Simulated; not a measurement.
# Dielectric response of SiC (10-10) films, part 2 of 5

How well do thin wurtzite SiC (10-10) films screen a perpendicular field?

Plane-wave DFT, PBE, built-in PAW (the session's first sound run).

So far. Step 2 (Relaxation, 12 atoms, units 3): The gap is 1.42 eV, with the valence edge 5.42 eV and the conduction edge 4.00 eV under the upper vacuum level.

## Step 3: The relaxed film, single point, 12 atoms, units 3

The film was relaxed beforehand; a single point on the relaxed positions gives its levels and potential.

Input file input.yaml:

```yaml
crystal:
  lattice:
    - [3.08, 0.0, 0.0]
    - [0.0, 5.05, 0.0]
    - [0.0, 0.0, 24.2238359019]
  atoms:
    - { symbol: Si, position: [0.0, 0.0233815648, 0.3814792391] }
    - { symbol: C, position: [0.0, 0.3653669837, 0.3741895401] }
    - { symbol: Si, position: [0.5, 0.4913093026, 0.4045410392] }
    - { symbol: C, position: [0.5, 0.8650714966, 0.4062395562] }
    - { symbol: Si, position: [0.5, 0.0025679092, 0.4827342851] }
    - { symbol: C, position: [0.5, 0.3773029077, 0.4817808676] }
    - { symbol: Si, position: [0.0, 0.5025678776, 0.5172657361] }
    - { symbol: C, position: [0.0, 0.8773028867, 0.5182191092] }
    - { symbol: Si, position: [0.0, -0.0086907092, 0.5954589769] }
    - { symbol: C, position: [0.0, 0.3650714503, 0.593760413] }
    - { symbol: Si, position: [0.5, 0.5233814252, 0.6185207885] }
    - { symbol: C, position: [0.5, 0.8653669049, 0.625810449] }
kpoints:
  mp_grid: { grid: [8, 6, 1] }
hamiltonian:
  xc: pbe
scf:
  occupations: { method: fixed }
  convergence: { dr2_threshold: 1.0e-09 }
efield:
  axis: 3
  dipole_correction: true
  ramp_position: 0.97
  ramp_width: 0.06
output:
  eigenvalues: true
  write_potential: true
  write_density: true
  volumetric_format: npy
```

Launch:

```sh
dft run input.yaml --threads 4 --pin off --max-ram 8192MiB --backend cpu --events-out ev --progress --plain --runs-dir out
```

Numbers of over 12 decimals in the logs are rounded to 6 here.

The log of the run:

```text
[...]
Crystal: 12 atoms, lattice volume = 376.778 Å³
Basis set: ecut = 420 eV, 7343 PW (Γ)
Bands: 36, of which v1, the nominal top of the filled ones, is band 24 counted from 1 (23 counted from 0)
Symmetry: 2 space group operations
k-points: 20 of 48 (time reversal used)
[...]
SCF iter   1: F=—  HF=-5318.340954 eV  |F-HF|=—  |Δ(HF+E_count)|=         —  Δρ=2.95e-3  dr2=3.47e-2  ethr=1.77e-3  p=0.000 e·Å  D=1.72e-7 V/Å  ΔV_dip=-0.00 eV  dr2_dipole=1.92e-8  V_vac-E_F(+/−)=5.27/5.27 eV  ⟨swp⟩=5.0  Hψ=3475  notcnv=0  defer=199
[...]
SCF iter   2: F=—  HF=-5318.336651 eV  |F-HF|=—  |Δ(HF+E_count)|=   4.30e-3  Δρ=1.36e-3  dr2=7.25e-3  ethr=7.22e-5  p=0.000 e·Å  D=2.89e-5 V/Å  ΔV_dip=-0.00 eV  dr2_dipole=4.11e-8  V_vac-E_F(+/−)=5.38/5.38 eV  ⟨swp⟩=2.7  Hψ=1330  notcnv=0  defer=200
density mixer auto → msr1: gapped (density of states about μ 0.09 of a free-electron gas's, 36 screened modes)
SCF iter   3: F=—  HF=-5318.337203 eV  |F-HF|=—  |Δ(HF+E_count)|=   5.53e-4  Δρ=6.32e-4  dr2=1.48e-3  ethr=1.51e-5  p=-0.000 e·Å  D=-1.73e-5 V/Å  ΔV_dip=0.00 eV  dr2_dipole=1.77e-8  V_vac-E_F(+/−)=5.38/5.38 eV  ⟨swp⟩=2.6  Hψ=1033  notcnv=0  defer=200
[...]
SCF iter  11: F=-5318.337692 eV  HF=-5318.337692 eV  |F-HF|=8.64e-11  |Δ(HF+E_count)|=  6.68e-10  Δρ=1.17e-7  dr2=6.12e-11  ethr=2.08e-12  p=0.000 e·Å  D=1.89e-7 V/Å  ΔV_dip=-0.00 eV  dr2_dipole=3.75e-12  V_vac-E_F(+/−)=5.42/5.42 eV  ⟨swp⟩=19.1  Hψ=4516  notcnv=0
SCF 1 converged in 11 iterations: F = -5318.337692 eV  dr2 = 6.12e-11
[...]
SCF converged after 11 iterations
Free energy (F): -5318.337692 eV
[...]
Internal energy: -5318.337692 eV  (E = F + TS)
E sigma→0 (E₀):  -5318.337692 eV
Fermi energy:    -0.415842 eV
Dipole field:    D = 0.000002 V/Å  (p = 0.000004 e·Å, saw-weighted, corrected)
Work function:   Φ+ = 5.4176 eV   Φ− = 5.4176 eV
[...]
--- Band table (eV; the first three rows and the last of 20) ---
  k-point 0: bands = [... 20 lower, -1.1975, -1.1425, -0.7961, -0.4379, 1.9867, 2.1767, 2.6755, 3.3428, ... 8 higher]
  k-point 1: bands = [... 20 lower, -1.5550, -1.2378, -0.9297, -0.5742, 1.9685, 2.2229, 2.5826, 3.0843, ... 8 higher]
  k-point 2: bands = [... 20 lower, -1.8163, -1.3278, -1.2621, -0.7578, 1.8250, 2.0460, 2.7875, 2.9576, ... 8 higher]
  k-point 19: bands = [... 20 lower, -2.5850, -2.5850, -0.8692, -0.8692, 1.0001, 1.0001, 3.2382, 3.2382, ... 8 higher]
```

The job ended after 12 s (4 threads of Arm Neoverse V1, shared host; peak memory 0.8 GiB).

Reading the cycles: dr2 is the Hartree energy of the density residual (eV), the measure of convergence; HF is the Harris–Foulkes estimate of the energy, which meets the free energy F at convergence.

This step gave:

* dipole along the normal: 4.35e-6 e·Å

Running mean over 2.667 Å of the planar mean; the ramp of the sawtooth is left out. The electron's electrostatic potential energy less the highest filled level by z:

| z (Å) | electron's electrostatic potential energy less the highest filled level (eV) |
| --- | --- |
| 3 | 5.42 |
| 4 | 5.42 |
| 5 | 5.42 |
| 6 | 5.38 |
| 7 | 4.90 |
| 8 | 0.132 |
| 9 | -6.57 |
| 10 | -8.23 |
| 11 | -8.03 |
| 12 | -7.83 |
| 13 | -7.83 |
| 14 | -8.45 |
| 15 | -7.18 |
| 16 | -1.64 |
| 17 | 4.46 |
| 18 | 5.36 |
| 19 | 5.41 |
| 20 | 5.42 |
| 21 | 5.42 |

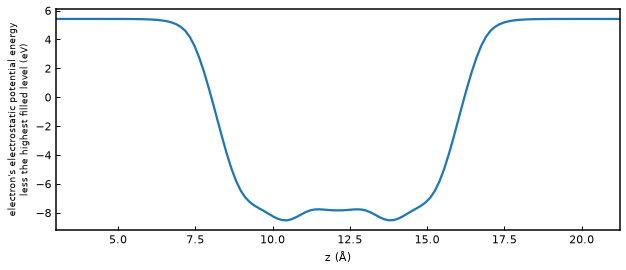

Electron's electrostatic potential energy less the highest filled level against z.

The gap is 1.42 eV, with the valence edge 5.42 eV and the conduction edge 4.00 eV under the upper vacuum level.

## Step 4: Single point, 12 atoms, units 3, field 0.05 V/Å

A sawtooth potential applies the field, turning back in the middle of the vacuum. With the dipole correction the typed value is the field outside the slab. The induced dipole is small, so the SCF threshold is tight.

Edit input.yaml of step 3 so:

```diff
@@ -24,3 +24,3 @@
   occupations: { method: fixed }
-  convergence: { dr2_threshold: 1.0e-09 }
+  convergence: { dr2_threshold: 1.0e-10 }
 efield:
@@ -30,4 +30,4 @@
   ramp_width: 0.06
+  amplitude: 0.05
 output:
-  eigenvalues: true
   write_potential: true
```

The log of the run:

```text
[...]
Crystal: 12 atoms, lattice volume = 376.778 Å³
Basis set: ecut = 420 eV, 7343 PW (Γ)
Bands: 36, of which v1, the nominal top of the filled ones, is band 24 counted from 1 (23 counted from 0)
Symmetry: 2 space group operations
k-points: 20 of 48 (time reversal used)
[...]
SCF iter   1: F=—  HF=-5331.464785 eV  |F-HF|=—  |Δ(HF+E_count)|=         —  Δρ=9.27e-2  dr2=4.46e1  ethr=3.10e-3  p=0.036 e·Å  D=1.75e-2 V/Å  ΔV_dip=-0.42 eV  dr2_dipole=2.15e-4  V_vac-E_F(+/−)=10.39/9.71 eV  ⟨swp⟩=5.7  Hψ=3763  notcnv=0  defer=187
[...]
SCF iter  14: F=-5318.338533 eV  HF=-5318.338533 eV  |F-HF|=1.18e-11  |Δ(HF+E_count)|=  2.53e-10  Δρ=1.25e-7  dr2=3.51e-11  ethr=1.00e-12  p=0.034 e·Å  D=1.62e-2 V/Å  ΔV_dip=-0.39 eV  dr2_dipole=4.23e-14  V_vac-E_F(+/−)=5.76/5.04 eV  ⟨swp⟩=21.1  Hψ=5326  notcnv=0
SCF 1 converged in 14 iterations: F = -5318.338533 eV  dr2 = 3.51e-11
[...]
SCF converged after 14 iterations
[...]
Free energy (F): -5318.338533 eV
[...]
Internal energy: -5318.338533 eV  (E = F + TS)
E sigma→0 (E₀):  -5318.338533 eV
Fermi energy:    -0.415661 eV
Dipole field:    D = 0.016154 V/Å  (p = 0.033636 e·Å, saw-weighted, corrected)
Work function:   not extracted (applied field tilts the vacuum); planar V_es + V_field profile in the machine report
[...]
--- Band table (eV; the first three rows and the last of 20) ---
  k-point 0: bands = [... 20 lower, -1.1976, -1.1429, -0.7962, -0.4378, 1.9848, 2.1778, 2.6755, 3.3425, ... 8 higher]
  k-point 1: bands = [... 20 lower, -1.5550, -1.2382, -0.9297, -0.5741, 1.9666, 2.2242, 2.5826, 3.0841, ... 8 higher]
  k-point 2: bands = [... 20 lower, -1.8165, -1.3283, -1.2621, -0.7576, 1.8225, 2.0480, 2.7872, 2.9574, ... 8 higher]
  k-point 19: bands = [... 20 lower, -2.5854, -2.5847, -0.8852, -0.8534, 0.9845, 1.0155, 3.2340, 3.2417, ... 8 higher]
```

Wall time 14 s (4 threads); peak memory 0.78 GiB.

This step gave:

```yaml
gap_on_the_k_mesh: 1.400 eV
dipole_along_the_normal: 0.03364 e·Å
```

The dipole is 0.0336 e·Å, and the gap on the mesh 1.400 eV.

## Step 5: Atoms held, 12 atoms, units 3, field -0.05 V/Å

Edit input.yaml of step 4 so:

```diff
@@ -30,3 +30,3 @@
   ramp_width: 0.06
-  amplitude: 0.05
+  amplitude: -0.05
 output:
```

The log of the run:

```text
[...]
Crystal: 12 atoms, lattice volume = 376.778 Å³
Basis set: ecut = 420 eV, 7343 PW (Γ)
Bands: 36, of which v1, the nominal top of the filled ones, is band 24 counted from 1 (23 counted from 0)
Symmetry: 2 space group operations
k-points: 20 of 48 (time reversal used)
[...]
k-point 0: bands = [... 20 lower, -1.1976, -1.1429, -0.7962, -0.4378, 1.9848, 2.1778, 2.6755, 3.3425, ... 8 higher]
  k-point 1: bands = [... 20 lower, -1.5550, -1.2382, -0.9297, -0.5741, 1.9666, 2.2242, 2.5826, 3.0841, ... 8 higher]
  k-point 2: bands = [... 20 lower, -1.8165, -1.3283, -1.2621, -0.7576, 1.8225, 2.0480, 2.7872, 2.9574, ... 8 higher]
  k-point 19: bands = [... 20 lower, -2.5854, -2.5847, -0.8852, -0.8534, 0.9845, 1.0155, 3.2340, 3.2417, ... 8 higher]
[key lines of the parts left out:]
SCF converged after 14 iterations
Free energy (F): -5318.338533 eV
Fermi energy:    -0.415660 eV
Dipole field:    D = -0.016153 V/Å  (p = -0.033633 e·Å, saw-weighted, corrected)
```

It took 14 s on 4 threads; peak memory 0.78 GiB; 54 s of CPU time.

The dipole is -0.0336 e·Å, and the gap on the mesh 1.400 eV.

## Step 6: Response with the atoms held, 12 atoms, units 3

This step: plane-wave DFT, PBE, built-in PAW; response to a field along the normal, atoms held.

The two fields give this film's response with the atoms held: the electronic part.

This step gave:

```
equivalent conductor thickness p/(ε₀AE) : 7.826 Å
distance between the outer atoms        : 6.095 Å
thickness                               : 8.002 Å
```

Local field over the applied field, running mean. From the potentials at -0.05 and 0.05 V/Å; running mean over 2.667 Å, taken twice. Table of local field over applied field by z:

```
z (Å)  local field over applied field
    5                           0.986
    6                           0.925
    7                           0.758
    8                           0.496
    9                           0.252
   10                           0.125
   11                          0.0983
   12                          0.0989
   13                          0.0983
   14                           0.113
   15                           0.213
   16                           0.434
   17                           0.705
   18                           0.898
   19                           0.979
   20                           0.997
```

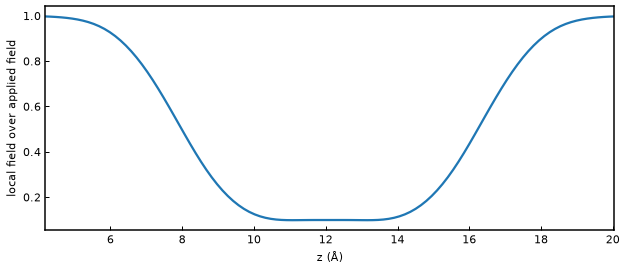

Local field over applied field against z.

The induced electron density oscillates, so the rows of the table below give means over windows of 1 Å about each position, cut where the curve ends. Its maxima inside the range that stand out by 2 % of the span (Å: e/Å³ per V/Å): 8.1: 0.00338, 11.7: 0.00125, 14.4: 9.5e-4. Its minima: 9.9: -9.5e-4, 12.6: -0.00125, 16.1: -0.00338.

Electrons, planar mean, per unit field. The induced electron density by z; means over each step:

```csv
z (Å),induced electron density (e/Å³ per V/Å)
5,2.8e-5
6,2.0e-4
7,0.00112
8,0.00296
9,0.00111
10,-6.5e-4
11,1.3e-4
12,2.5e-4
13,-4.2e-4
14,5.9e-4
15,-5.3e-4
16,-0.00289
17,-0.00154
18,-3.0e-4
19,-4.5e-5
20,-7.8e-6
```

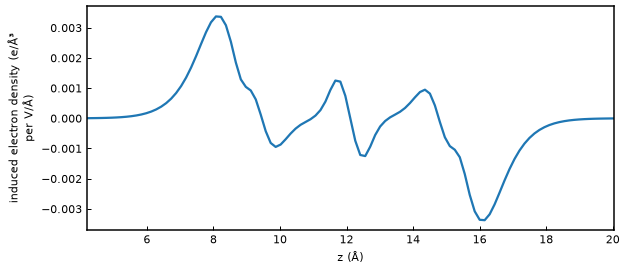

Induced electron density, plotted against z.

By hand: between -0.05 and 0.05 V/Å the dipole changes by 0.06727 e·Å, a slope of 0.6727 e·Å²/V. A perfect conductor of thickness t has p = ε₀AEt, so t = 180.95 × 0.6727 / 15.554 = 7.83 Å (e/ε₀ = 180.95 V·Å, A in Å²).

The induced dipole is that of a conductor 7.83 Å thick.

## Step 7: Field on, atoms free, 12 atoms, field 0.05 V/Å

This step: plane-wave DFT, PBE, built-in PAW.

Now the atoms may follow the field. A weak field makes forces of meV/Å to tens of meV/Å, so the force tolerance is set well below the usual one.

Edit input.yaml of step 5 so:

```diff
@@ -30,3 +30,6 @@
   ramp_width: 0.06
-  amplitude: -0.05
+  amplitude: 0.05
+relax:
+  f_tol: 0.0006
+  max_steps: 70
 output:
```

The log of the run:

```text
[...]
Crystal: 12 atoms, lattice volume = 376.778 Å³
Basis set: ecut = 420 eV, 7343 PW (Γ), exchange–correlation on 48×72×324 points (8 copies of the dense FFT grid, shifted against one another)
Bands: 36, of which v1, the nominal top of the filled ones, is band 24 counted from 1 (23 counted from 0)
Symmetry: 2 space group operations
k-points: 20 of 48 (time reversal used)
[...]
SCF iter   1: F=—  HF=-5331.465564 eV  |F-HF|=—  |Δ(HF+E_count)|=         —  Δρ=9.27e-2  dr2=4.46e1  ethr=3.10e-3  p=0.036 e·Å  D=1.75e-2 V/Å  ΔV_dip=-0.42 eV  dr2_dipole=2.14e-4  V_vac-E_F(+/−)=10.39/9.71 eV  ⟨swp⟩=5.7  Hψ=3740  notcnv=0  defer=187
[...]
SCF iter  14: F=-5318.338706 eV  HF=-5318.338706 eV  |F-HF|=3.27e-11  |Δ(HF+E_count)|=  2.74e-10  Δρ=1.26e-7  dr2=3.55e-11  ethr=1.00e-12  p=0.034 e·Å  D=1.62e-2 V/Å  ΔV_dip=-0.39 eV  dr2_dipole=4.63e-14  V_vac-E_F(+/−)=5.76/5.04 eV  ⟨swp⟩=8.2  Hψ=3996  notcnv=0
SCF 1 converged in 14 iterations: F = -5318.338706 eV  dr2 = 3.55e-11
[...]
relax step   1: F+E_penalty+E_count = -5318.33870636 eV  Δ(F+E_penalty+E_count) = +0.000e0 eV  max|allowed force component| = 1.822e-2 eV/Å  Δτ_max = 0.0000 Å  (14 SCF iters, accepted)
[...]
SCF iter   7: F=-5318.338733 eV  HF=-5318.338733 eV  |F-HF|=5.82e-11  |Δ(HF+E_count)|=  1.07e-10  Δρ=1.22e-7  dr2=4.64e-11  ethr=1.00e-12  p=0.034 e·Å  D=1.65e-2 V/Å  ΔV_dip=-0.40 eV  dr2_dipole=2.95e-12  V_vac-E_F(+/−)=5.76/5.05 eV  ⟨swp⟩=8.1  Hψ=4015  notcnv=0
SCF 2 converged in 7 iterations: F = -5318.338733 eV  dr2 = 4.64e-11
relax step   2: F+E_penalty+E_count = -5318.33873318 eV  Δ(F+E_penalty+E_count) = -2.682e-5 eV  max|allowed force component| = 9.165e-3 eV/Å  Δτ_max = 0.0008 Å  (7 SCF iters, accepted)
SCF iter   1: F=—  HF=-5318.338616 eV  |F-HF|=—  |Δ(HF+E_count)|=         —  Δρ=5.97e-5  dr2=2.29e-5  ethr=4.11e-7  p=0.034 e·Å  D=1.65e-2 V/Å  ΔV_dip=-0.40 eV  dr2_dipole=6.43e-6  V_vac-E_F(+/−)=5.76/5.05 eV  ⟨swp⟩=2.9  Hψ=1518  notcnv=0  defer=200
[...]
SCF iter   7: F=-5318.338742 eV  HF=-5318.338742 eV  |F-HF|=4.73e-11  |Δ(HF+E_count)|=  2.59e-10  Δρ=1.58e-7  dr2=7.30e-11  ethr=1.00e-12  p=0.035 e·Å  D=1.68e-2 V/Å  ΔV_dip=-0.41 eV  dr2_dipole=1.08e-13  V_vac-E_F(+/−)=5.75/5.05 eV  ⟨swp⟩=6.7  Hψ=4395  notcnv=0
SCF 3 converged in 7 iterations: F = -5318.338742 eV  dr2 = 7.30e-11
relax step   3: F+E_penalty+E_count = -5318.33874175 eV  Δ(F+E_penalty+E_count) = -8.566e-6 eV  max|allowed force component| = 1.178e-3 eV/Å  Δτ_max = 0.0007 Å  (7 SCF iters, accepted)
SCF iter   1: F=—  HF=-5318.338615 eV  |F-HF|=—  |Δ(HF+E_count)|=         —  Δρ=1.82e-5  dr2=1.33e-6  ethr=4.99e-8  p=0.035 e·Å  D=1.68e-2 V/Å  ΔV_dip=-0.41 eV  dr2_dipole=9.89e-9  V_vac-E_F(+/−)=5.75/5.05 eV  ⟨swp⟩=2.5  Hψ=1467  notcnv=0  defer=174
[...]
SCF iter   6: F=-5318.338742 eV  HF=-5318.338742 eV  |F-HF|=3.73e-11  |Δ(HF+E_count)|=  4.82e-11  Δρ=1.43e-7  dr2=7.00e-11  ethr=1.00e-12  p=0.035 e·Å  D=1.68e-2 V/Å  ΔV_dip=-0.41 eV  dr2_dipole=7.51e-12  V_vac-E_F(+/−)=5.75/5.05 eV  ⟨swp⟩=6.6  Hψ=4175  notcnv=0
SCF 4 converged in 6 iterations: F = -5318.338742 eV  dr2 = 7.00e-11
relax step   4: F+E_penalty+E_count = -5318.33874205 eV  Δ(F+E_penalty+E_count) = -3.063e-7 eV  max|allowed force component| = 3.413e-4 eV/Å  Δτ_max = 0.0002 Å  (6 SCF iters, accepted)
NSCF: frozen V_eff on 20 k-points
[...]
SCF converged after 6 iterations
[...]
Free energy (F): -5318.338742 eV
[...]
Internal energy: -5318.338742 eV  (E = F + TS)
E sigma→0 (E₀):  -5318.338742 eV
Fermi energy:    -0.416011 eV
Dipole field:    D = 0.016829 V/Å  (p = 0.035042 e·Å, saw-weighted, corrected)
Work function:   not extracted (applied field tilts the vacuum); planar V_es + V_field profile in the machine report
[...]
--- Forces (eV/Å), atoms counted from 1 ---
  atom   1  Si     0.00000000     0.00004246    -0.00015673
  atom   2  C      0.00000000    -0.00011874     0.00002813
  atom   3  Si     0.00000000    -0.00003879    -0.00034097
  atom   4  C      0.00000000     0.00000474     0.00004288
  atom   5  Si     0.00000000    -0.00023860    -0.00000626
  atom   6  C      0.00000000    -0.00002225     0.00024347
  atom   7  Si     0.00000000     0.00024957     0.00024958
  atom   8  C      0.00000000     0.00011505     0.00010917
  atom   9  Si     0.00000000    -0.00001831    -0.00011623
  atom  10  C      0.00000000     0.00001207    -0.00001000
  atom  11  Si     0.00000000    -0.00000831    -0.00008678
  atom  12  C      0.00000000     0.00002637     0.00004743
  max |Σ_I F_I| component: 5.27e-6 eV/Å
--- Band table (eV; the first three rows and the last of 20) ---
  k-point 0: bands = [... 20 lower, -1.1982, -1.1429, -0.7964, -0.4381, 1.9863, 2.1768, 2.6753, 3.3418, ... 8 higher]
  k-point 1: bands = [... 20 lower, -1.5548, -1.2382, -0.9300, -0.5743, 1.9682, 2.2233, 2.5822, 3.0833, ... 8 higher]
  k-point 2: bands = [... 20 lower, -1.8161, -1.3282, -1.2624, -0.7578, 1.8245, 2.0470, 2.7867, 2.9568, ... 8 higher]
  k-point 19: bands = [... 20 lower, -2.5869, -2.5847, -0.8804, -0.8583, 0.9920, 1.0081, 3.2341, 3.2410, ... 8 higher]
--- Relaxed structure (4 steps of the walk, 4 accepted, 0 SCFs on fresh bases) ---
  F+E_penalty+E_count = -5318.33874205 eV   max|allowed force component| = 3.413e-4 eV/Å
  atoms:
    - { symbol: Si, position: [0.0, 0.023462, 0.381517] }
    - { symbol: C, position: [0.0, 0.365440, 0.374149] }
    - { symbol: Si, position: [0.5, 0.491330, 0.404556] }
    - { symbol: C, position: [0.5, 0.865087, 0.406230] }
    - { symbol: Si, position: [0.5, 0.0025857, 0.482754] }
    - { symbol: C, position: [0.5, 0.377314, 0.481768] }
    - { symbol: Si, position: [0.0, 0.502556, 0.517286] }
    - { symbol: C, position: [0.0, 0.877292, 0.518206] }
    - { symbol: Si, position: [0.0, -0.00869271, 0.595463] }
    - { symbol: C, position: [0.0, 0.365040, 0.593755] }
    - { symbol: Si, position: [0.5, 0.523306, 0.618550] }
    - { symbol: C, position: [0.5, 0.865280, 0.625765] }
```

Wall time 30 s (4 threads); peak memory 0.73 GiB.

No atom moved by 0.005 Å in the relaxation.

Numbers from this step:

```
gap on the k-mesh       : 1.408 eV
dipole along the normal : 0.03504 e·Å
```

The relaxation took 4 steps and lowered the energy by 3.6e-5 eV; the largest force on the free atoms ends at 3.4e-4 eV/Å.

The dipole is 0.0350 e·Å, and the gap on the mesh 1.408 eV.

## Step 8: Field on, atoms free, 12 atoms, field -0.05 V/Å

The opposite sign, again from the field-free geometry; the difference of the two cancels what relaxes without a field.

Edit input.yaml of step 7 so:

```diff
@@ -30,3 +30,3 @@
   ramp_width: 0.06
-  amplitude: 0.05
+  amplitude: -0.05
 relax:
```

The log of the run:

```text
[...]
Crystal: 12 atoms, lattice volume = 376.778 Å³
Basis set: ecut = 420 eV, 7343 PW (Γ), exchange–correlation on 48×72×324 points (8 copies of the dense FFT grid, shifted against one another)
Bands: 36, of which v1, the nominal top of the filled ones, is band 24 counted from 1 (23 counted from 0)
Symmetry: 2 space group operations
k-points: 20 of 48 (time reversal used)
[...]
- { symbol: Si, position: [0.5, 0.0025565, 0.482714] }
    - { symbol: C, position: [0.5, 0.377292, 0.481794] }
    - { symbol: Si, position: [0.0, 0.502586, 0.517246] }
    - { symbol: C, position: [0.0, 0.877314, 0.518232] }
    - { symbol: Si, position: [0.0, -0.00866961, 0.595444] }
    - { symbol: C, position: [0.0, 0.365087, 0.593770] }
    - { symbol: Si, position: [0.5, 0.523462, 0.618483] }
    - { symbol: C, position: [0.5, 0.865440, 0.625851] }
[key lines of the parts left out:]
SCF converged after 6 iterations
Free energy (F): -5318.338742 eV
Fermi energy:    -0.416011 eV
Dipole field:    D = -0.016829 V/Å  (p = -0.035042 e·Å, saw-weighted, corrected)
```

The job ended after 30 s (4 threads; peak memory 0.73 GiB).

Hardly anything moved in the relaxation; the energy changed by under 0.2 meV an atom.

The relaxation took 4 steps and lowered the energy by 3.6e-5 eV; the largest force on the free atoms ends at 3.4e-4 eV/Å.

The dipole is -0.0350 e·Å, and the gap on the mesh 1.408 eV.

## Step 9: Response with the atoms relaxed, 12 atoms, units 3

This step: plane-wave DFT, PBE, built-in PAW; response to a field along the normal, atoms relaxed.

The two relaxed runs give the static response.

This step gave:

```
equivalent conductor thickness p/(ε₀AE) : 8.153 Å
```

Local field over the applied field, running mean. From the potentials at -0.05 and 0.05 V/Å; running mean over 2.667 Å, taken twice. The local field over applied field by z:

| z (Å) | local field over applied field |
| --- | --- |
| 5 | 0.986 |
| 6 | 0.926 |
| 7 | 0.760 |
| 8 | 0.472 |
| 9 | 0.216 |
| 10 | 0.0800 |
| 11 | 0.0608 |
| 12 | 0.0660 |
| 13 | 0.0595 |
| 14 | 0.0723 |
| 15 | 0.171 |
| 16 | 0.406 |
| 17 | 0.701 |
| 18 | 0.899 |
| 19 | 0.980 |
| 20 | 0.997 |

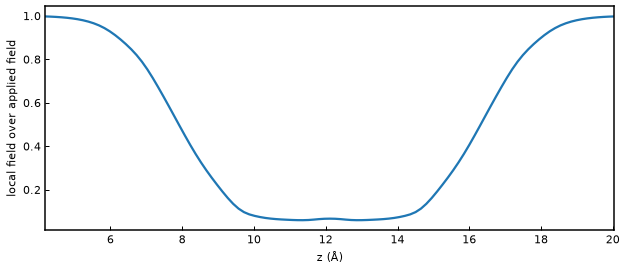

Local field over applied field against z.

The induced dipole is that of a conductor 8.15 Å thick.

(Part 2 of 5 ends here.)

[Logs are printed without paths, hosts, clocks, repeated set-up lines and the standing remarks that a program may print on its own settings, such as how far it seeks lower states.]

[Hosts, paths, dates, database ids (printed as entryN), source tags and the programs' standing remarks are cut or masked in the printed files.]

[Maps of the electrostatic potential energy from the program leave out the sawtooth potential of an applied field or a dipole correction, so their vacuum need not be flat; planar profiles and work functions include it.]
